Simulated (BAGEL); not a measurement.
# CASPT2(14,9)/def2-TZVPPD (density fitting with cc-pvqz-jkfit) run of [HO2]− (hydroperoxide(1-))

Aim: the vertical ionisation energy of [HO2]− (hydroperoxide(1-)) at CASPT2(14,9)/def2-TZVPPD (density fitting with cc-pvqz-jkfit), from 2 runs. 

Program for the calculation: BAGEL 1.2.2.

1 further run of the same task is left out (set aside as unsound or not needed).

### 1 The structure to begin with

[HO2]− has 3 atoms, charge -1, and is taken as a singlet. As SMILES, `[O-]O`. Geometry: relaxed at GFN2-xTB.

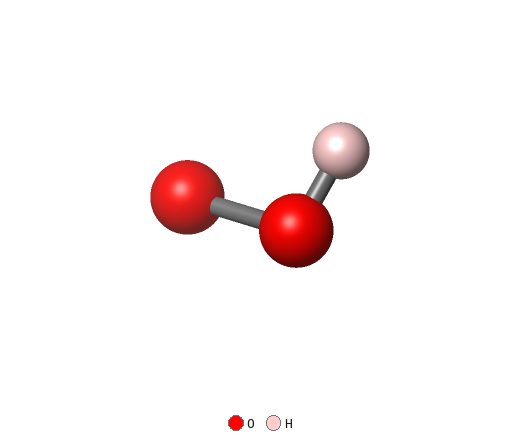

The structure, seen from a chosen angle (oxygen red, hydrogen pink).

### 2 The energy at CASPT2(14,9)/def2-TZVPPD (density fitting with cc-pvqz-jkfit)

File job.json:

```json
{ "bagel": [

{
  "title": "molecule",
  "basis": "def2-tzvppd.json",
  "df_basis": "cc-pvqz-jkfit",
  "angstrom": "true",
  "geometry": [
    { "atom": "O", "xyz": [   -0.355040,    1.013280,   -0.080710 ] },
    { "atom": "O", "xyz": [   -0.244450,   -0.436620,   -0.180910 ] },
    { "atom": "H", "xyz": [    0.599490,   -0.576670,    0.261620 ] }
  ]
},
{ "title": "hf", "charge": -1 },
{ "title": "casscf", "nstate": 1, "nact": 9, "nclosed": 2, "charge": -1, "maxiter": 200, "natocc": "true" },
{ "title": "print", "file": "orbitals.molden", "orbitals": "true" },
{ "title": "smith", "method": "caspt2", "ms": "true", "xms": "true", "sssr": "true", "shift": 0.0, "ncore": 2 }

]}
```

The basis set def2-TZVPPD is read from a file made from the Basis Set Exchange's data (not shown).

On the command line:

```bash
$ BAGEL_NUM_THREADS=1 BAGEL job.json > job.out
```

What it wrote:

```text
* using 1 threads per process

  ===============================================================
  ===============================================================

  *** Geometry ***

  { "atom" : "O", "xyz" : [     -0.670928,      1.914822,     -0.152520 ] },
  { "atom" : "O", "xyz" : [     -0.461944,     -0.825092,     -0.341870 ] },
  { "atom" : "H", "xyz" : [      1.132872,     -1.089748,      0.494390 ] },

  Number of auxiliary basis functions:      263

  Since a DF basis is specified, we compute 2- and 3-index integrals:
    o Being stored without compression. Storage requirement is 0.020 GB

  Number of basis functions:       97
  Number of electrons      :       17

    * METHOD: MOLECULE                             0.08

  *** RHF ***

  === Nuclear Repulsion ===
    29.8758653427

      * DIIS with orbital gradients will be used.

  === RHF iteration (def2-tzvppd.json) ===
      0       -149.86451095          0.03550706           0.02
      1       -150.02063461          0.02877181           0.02
      2       -150.22287609          0.00213916           0.02
      3       -150.22451379          0.00128934           0.02
      4       -150.22499277          0.00038017           0.02
      5       -150.22508345          0.00014081           0.02
      6       -150.22509930          0.00005162           0.02
      7       -150.22510186          0.00001563           0.02
      8       -150.22510196          0.00000781           0.02
      9       -150.22510199          0.00000219           0.02
     10       -150.22510200          0.00000085           0.02
     11       -150.22510200          0.00000052           0.02
     12       -150.22510200          0.00000019           0.02
     13       -150.22510200          0.00000009           0.02
     14       -150.22510200          0.00000004           0.02
     15       -150.22510200          0.00000001           0.02
     16       -150.22510200          0.00000000           0.02
    * SCF iteration converged.

    * Permanent dipole moment:
           (   -0.627971,     0.785767,    -0.253971) a.u.

    * METHOD: HF                                   0.38

  ---------------------------
      CASSCF calculation
  ---------------------------

    * nstate   :      1
    * nclosed  :      2
    * nact     :      9
    * nvirt    :     86
  === CASSCF iteration (def2-tzvppd.json) ===

    * Using the second-order algorithm

      0  0      -150.22518846     4.13e-05      0.04

      1  0      -150.22622294     4.50e-04      0.25

      2  0      -150.24634982     2.02e-03      0.23

      3  0      -150.26153062     1.26e-03      0.26

      4  0      -150.26560950     2.75e-04      0.29

      5  0      -150.26588094     1.99e-04      0.28

      6  0      -150.26607351     3.61e-04      0.34

      7  0      -150.26632863     4.89e-04      0.55

      8  0      -150.26757937     4.12e-04      0.59

      9  0      -150.27059227     5.96e-04      0.49

     10  0      -150.27421949     6.35e-04      0.35

     11  0      -150.27865257     8.44e-04      0.46

     12  0      -150.28613658     1.43e-03      0.40

     13  0      -150.29496067     1.58e-03      0.40

     14  0      -150.29894530     8.66e-04      0.37

     15  0      -150.30020281     3.40e-04      0.32

     16  0      -150.30031981     1.29e-04      0.36

     17  0      -150.30032957     5.34e-05      0.26

     18  0      -150.30033075     3.06e-05      0.37

     19  0      -150.30033099     5.55e-06      0.38

     20  0      -150.30033109     2.47e-06      0.34

     21  0      -150.30033116     2.26e-06      0.33

     22  0      -150.30033121     2.50e-06      0.31

     23  0      -150.30033126     2.77e-06      0.33

     24  0      -150.30033131     3.04e-06      0.33

     25  0      -150.30033137     3.37e-06      0.33

     26  0      -150.30033144     3.82e-06      0.31

     27  0      -150.30033155     4.48e-06      0.31

     28  0      -150.30033173     5.54e-06      0.31

     29  0      -150.30033213     7.41e-06      0.29

     30  0      -150.30033319     1.13e-05      0.26

     31  0      -150.30033700     2.13e-05      0.28

     32  0      -150.30035473     5.41e-05      0.26

     33  0      -150.30043305     1.48e-04      0.31

     34  0      -150.30059358     1.49e-04      0.33

     35  0      -150.30063891     5.53e-05      0.33

     36  0      -150.30064049     1.40e-05      0.38

     37  0      -150.30064054     5.87e-06      0.41

     38  0      -150.30064054     2.72e-06      0.43

     39  0      -150.30064054     1.29e-06      0.43

     40  0      -150.30064054     6.18e-07      0.41

     41  0      -150.30064054     2.97e-07      0.39

     42  0      -150.30064054     1.43e-07      0.37

     43  0      -150.30064054     6.87e-08      0.36

     44  0      -150.30064054     3.30e-08      0.35

     45  0      -150.30064054     1.59e-08      0.31

     46  0      -150.30064054     7.67e-09      0.30

    * Second-order optimization converged. *

     guess   0:   closed 1111111..            open .........

  === FCI iteration ===

      0  0      -150.22299247     1.07e-02      0.00
      1  0      -150.29445332     3.16e-03      0.00
      2  0      -150.30022118     8.39e-04      0.00
      3  0      -150.30059353     2.61e-04      0.00
      4  0      -150.30063500     8.49e-05      0.00
      5  0      -150.30063978     3.09e-05      0.00
      6  0      -150.30064045     1.16e-05      0.00
      7  0      -150.30064053     3.81e-06      0.00
      8  0      -150.30064054     1.39e-06      0.00
      9  0      -150.30064054     5.57e-07      0.00
     10  0      -150.30064054     2.10e-07      0.00
     11  0      -150.30064054     9.33e-08      0.00
     12  0      -150.30064054     3.98e-08      0.00
     13  0      -150.30064054     1.48e-08      0.00
     14  0      -150.30064054     4.88e-09      0.00
     15  0      -150.30064054     1.50e-09      0.00
     16  0      -150.30064054     4.72e-10      0.00
     17  0      -150.30064054     1.72e-10      0.00
     18  0 *    -150.30064054     6.22e-11      0.00

     * ci vector, state   0, <S^2> = -0.0000
       2222222..     0.9778933568
       222222.2.    -0.1594734886
       22222.2.2    -0.1000962223

    * METHOD: CASSCF                              16.18

    * METHOD: PRINT                                0.03

  === SMITH program ===

    * freezing 2 orbitals

    * Approximate memory requirement for SMITH calulation per MPI process:
      o Storage requirement for T-amplitude, lambda, and residual is 0.01 GB
      o Storage requirement for MO integrals is 0.01 GB
    * Calculating and saving rdm4f

    * Zeroth order energy : state  0       -6.2370941082

    * CASPT2 iteration is performed using redundant basis

      ---- iteration ----

        0    -0.42795434     0.00926442      0.41
        1    -0.43004783     0.00095205      0.41
        2    -0.43010986     0.00020482      0.41
        3    -0.43011136     0.00002634      0.40
        4    -0.43011142     0.00000647      0.41
        5    -0.43011142     0.00000090      0.41

      -------------------

    * CASPT2 energy : state  0     -150.7307519602
        reference weight              0.9026530102

    * METHOD: SMITH                                4.92

  ===============================================================
```

Wall time 22 s (1 thread of Arm Neoverse V1, shared host); peak memory 0.19 GiB.

### 3 Doublet neutral HO2

File caspt2.json:

```json
{ "bagel" : [

{
  "title" : "molecule",
  "basis" : "def2-tzvppd.json",
  "df_basis" : "cc-pvqz-jkfit",
  "angstrom" : true,
  "geometry" : [
    { "atom" : "O", "xyz" : [   -0.355040,    1.013280,   -0.080710 ] },
    { "atom" : "O", "xyz" : [   -0.244450,   -0.436620,   -0.180910 ] },
    { "atom" : "H", "xyz" : [    0.599490,   -0.576670,    0.261620 ] }
  ]
},
{
  "title" : "hf",
  "charge" : 1
},
{
  "title" : "casscf",
  "nstate" : 1,
  "nact" : 9,
  "nclosed" : 2,
  "nspin" : 1,
  "maxiter" : 200,
  "natocc" : true
},
{
  "title" : "print",
  "file" : "orbitals.molden",
  "orbitals" : true
},
{
  "title" : "smith",
  "method" : "caspt2",
  "ms" : true,
  "xms" : true,
  "sssr" : true,
  "shift" : 0.0,
  "ncore" : 2
}

]}
```

The basis set def2-TZVPPD is read from a file made from the Basis Set Exchange's data (not shown).

On the command line:

```bash
$ BAGEL_NUM_THREADS=1 BAGEL caspt2.json > caspt2.out
```

What it wrote:

```text
* using 1 threads per process

  ===============================================================
  ===============================================================

  *** Geometry ***

  { "atom" : "O", "xyz" : [     -0.670928,      1.914822,     -0.152520 ] },
  { "atom" : "O", "xyz" : [     -0.461944,     -0.825092,     -0.341870 ] },
  { "atom" : "H", "xyz" : [      1.132872,     -1.089748,      0.494390 ] },

  Number of auxiliary basis functions:      263

  Since a DF basis is specified, we compute 2- and 3-index integrals:
    o Being stored without compression. Storage requirement is 0.020 GB

  Number of basis functions:       97
  Number of electrons      :       17

    * METHOD: MOLECULE                             0.09

  *** RHF ***

  === Nuclear Repulsion ===
    29.8758653427

      * DIIS with orbital gradients will be used.

  === RHF iteration (def2-tzvppd.json) ===
      0       -149.64370231          0.01563760           0.02
      1       -149.65770404          0.01580579           0.02
      2       -149.70732920          0.00462891           0.02
      3       -149.71354001          0.00118630           0.02
      4       -149.71517612          0.00102278           0.02
      5       -149.71736141          0.00071721           0.02
      6       -149.71941369          0.00034147           0.02
      7       -149.71954883          0.00008936           0.02
      8       -149.71956553          0.00004498           0.02
      9       -149.71956702          0.00002443           0.02
     10       -149.71956752          0.00000848           0.02
     11       -149.71956758          0.00000194           0.02
     12       -149.71956758          0.00000085           0.02
     13       -149.71956758          0.00000038           0.02
     14       -149.71956758          0.00000024           0.02
     15       -149.71956758          0.00000013           0.02
     16       -149.71956758          0.00000010           0.02
     17       -149.71956758          0.00000003           0.02
     18       -149.71956758          0.00000001           0.02
    * SCF iteration converged.

    * Permanent dipole moment:
           (   -0.659820,     0.078784,    -0.349378) a.u.

    * METHOD: HF                                   0.39

  ---------------------------
      CASSCF calculation
  ---------------------------

    * nstate   :      1
    * nclosed  :      2
    * nact     :      9
    * nvirt    :     86
  === CASSCF iteration (def2-tzvppd.json) ===

    * Using the second-order algorithm

      0  0      -150.22700074     2.52e-02      0.07

      1  0      -150.29736199     2.12e-03      0.26

      2  0      -150.32040858     1.45e-03      0.24

      3  0      -150.32275302     5.21e-04      0.27

      4  0      -150.32300731     2.71e-04      0.28

      5  0      -150.32305100     1.35e-04      0.27

      6  0      -150.32305937     6.47e-05      0.27

      7  0      -150.32306102     3.02e-05      0.27

      8  0      -150.32306134     1.39e-05      0.27

      9  0      -150.32306141     6.35e-06      0.28

     10  0      -150.32306142     2.88e-06      0.27

     11  0      -150.32306142     1.30e-06      0.27

     12  0      -150.32306143     5.86e-07      0.27

     13  0      -150.32306143     2.64e-07      0.27

     14  0      -150.32306143     1.19e-07      0.25

     15  0      -150.32306143     5.34e-08      0.24

     16  0      -150.32306143     2.40e-08      0.23

     17  0      -150.32306143     1.08e-08      0.22

     18  0      -150.32306143     4.89e-09      0.20

    * Second-order optimization converged. *

     guess   0:   closed 111111...            open ......1..

  === FCI iteration ===

      0  0      -150.21327564     8.17e-03      0.00
      1  0      -150.30685432     3.27e-03      0.00
      2  0      -150.32049955     1.27e-03      0.00
      3  0      -150.32265135     4.25e-04      0.00
      4  0      -150.32296833     1.86e-04      0.00
      5  0      -150.32304238     9.20e-05      0.00
      6  0      -150.32305814     4.01e-05      0.00
      7  0      -150.32306084     1.78e-05      0.00
      8  0      -150.32306132     7.59e-06      0.00
      9  0      -150.32306141     3.01e-06      0.00
     10  0      -150.32306142     1.31e-06      0.00
     11  0      -150.32306142     5.41e-07      0.00
     12  0      -150.32306143     2.12e-07      0.00
     13  0      -150.32306143     9.13e-08      0.00
     14  0      -150.32306143     3.82e-08      0.00
     15  0      -150.32306143     1.60e-08      0.00
     16  0      -150.32306143     6.58e-09      0.00
     17  0      -150.32306143     2.80e-09      0.00
     18  0      -150.32306143     1.07e-09      0.00
     19  0      -150.32306143     4.11e-10      0.00
    ** throwing out 1 trial vectors **
     20  0      -150.32306143     1.56e-10      0.00
    ** throwing out 1 trial vectors **
     21  0 *    -150.32306143     6.89e-11      0.00

     * ci vector, state   0, <S^2> = 0.7500
       222222a..    -0.9654916307
       22222.a2.    -0.1591929660
       2222ab2a.    -0.1126577603
       222.22a.2    -0.0929246528
       2222aa2b.    -0.0906162141

    * METHOD: CASSCF                               4.79

    * METHOD: PRINT                                0.02

  === SMITH program ===

    * freezing 2 orbitals

    * Approximate memory requirement for SMITH calulation per MPI process:
      o Storage requirement for T-amplitude, lambda, and residual is 0.01 GB
      o Storage requirement for MO integrals is 0.01 GB
    * Calculating and saving rdm4f

    * Zeroth order energy : state  0      -10.4108672229

    * CASPT2 iteration is performed using redundant basis

      ---- iteration ----

        0    -0.37035730     0.00791676      0.39
        1    -0.37183505     0.00077075      0.38
        2    -0.37187232     0.00015900      0.38
        3    -0.37187317     0.00001662      0.38
        4    -0.37187319     0.00000368      0.38
        5    -0.37187319     0.00000045      0.39

      -------------------

    * CASPT2 energy : state  0     -150.6949346152
        reference weight              0.9194262752

    * METHOD: SMITH                                5.18

  ===============================================================
```

Wall time 11 s (1 thread of Arm Neoverse V1, shared host); peak memory 0.32 GiB.

### 4 Outcome

At CASPT2(14,9)/def2-TZVPPD (density fitting with cc-pvqz-jkfit), 2 core orbitals frozen:

```
                                           quantity          value
                       singlet [HO2]−: total energy  -150.73075 Eh
                  doublet neutral HO2: total energy  -150.69493 Eh
vertical detachment energy (to the doublet neutral)       0.975 eV
```

**Reading.** Removing an electron at fixed nuclei costs 0.97 eV (94.0 kJ/mol).
